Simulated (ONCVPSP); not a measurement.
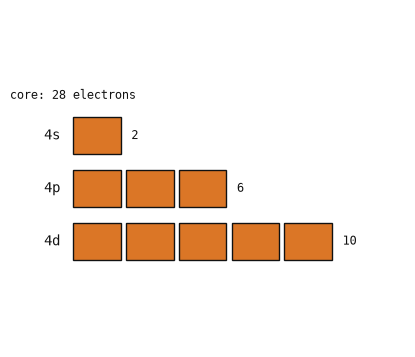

Figure 1. The valence shells of the reference configuration: a box for each of the 2l + 1 orbitals, shaded by the share of the shell that is filled, with the electron count at the right. The shells are those of the unaltered input.

# Pd: pseudopotential generation

- system: palladium (Pd, Z = 46), core [Ar] 3d10, reference valence 4s2 4p6 4d10, valence charge 18. (This line and the method describe the unaltered input from which the odd one was made.)
- method: ONCV potential, Wu-Cohen, fully relativistic, made with ONCVPSP 4.0.1

## The input
```
# ATOM AND REFERENCE CONFIGURATION
# atsym  z   nc   nv     iexc    psfile
  Pd 46.00    6    3  -118130      upf
#
#   n    l    f
    1    0    2.00
    2    0    2.00
    2    1    6.00
    3    0    2.00
    3    1    6.00
    3    2   10.00
    4    0    2.00
    4    1    6.00
    4    2   10.00
#
# PSEUDOPOTENTIAL AND OPTIMIZATION
# lmax
    2
#
#   l,   rc,      ep,       ncon, nbas, qcut
    0    1.40    0.00    4    8   11.40
    1    1.55    0.00    4    9   10.30
    2    2.00    0.00    3    7    7.80
#
# LOCAL POTENTIAL
# lloc, lpopt,  rc(5),   dvloc0
    3    5    1.20    0.00
#
# VANDERBILT-KLEINMAN-BYLANDER PROJECTORs
# l, nproj, debl
    0    3    3.70
    1    1    1.10
    2    2    0.40
#
# MODEL CORE CHARGE
# icmod, fcfact, rcfact
    0    0.00    0.00
#
# LOG DERIVATIVE ANALYSIS
# epsh1, epsh2, depsh
   -5.00    5.00    0.04
#
# OUTPUT GRID
# rlmax, drl
    6.00    0.01
#
# TEST CONFIGURATIONS
# ncnf
    4
# nvcnf
#   n    l    f
    3
    4    0    2.00
    4    1    6.00
    4    2    9.00
#
    3
    4    0    2.00
    4    1    6.00
    4    2    8.00
#
    3
    4    0    2.00
    4    1    6.00
    4    2    7.00
#
    4
    4    0    2.00
    4    1    6.00
    4    2    9.00
    5    0    1.00
#
```

Run as:
```bash
oncvpspr.x < Pd.dat > Pd.out
```

## Output (extracts)
```
ONCVPSP  (Optimized Norm-Conservinng Vanderbilt PSeudopotential)
relativistic version 4.0.1

ONCVPSP  (Optimized Norm-Conservinng Vanderbilt PSeudopotential)
relativistic version 4.0.1 03/01/2019

While it is not required under the terms of the GNU GPL, it is
suggested that you cite D. R. Hamann, Phys. Rev. B 88, 085117 (2013)
in any publication utilizing these pseudopotentials.

test_data: must have 0 <= lloc <= lmax or lloc == 4
ERROR: test_data found   1 ERROR; stopping
```

## What the run reported

| quantity | value |
| --- | --- |
| outcome | refused by the program |
| hardware | 1 CPU thread, shared host |

## Diagnosis

One thing in this input was made wrong on purpose: lloc set to 3. The generator stopped with the message “test_data: must have 0 <= lloc <= lmax or lloc == 4”.

The ONCVPSP run behind this lasted 0.01 s of wall time on one thread (processor not recorded).
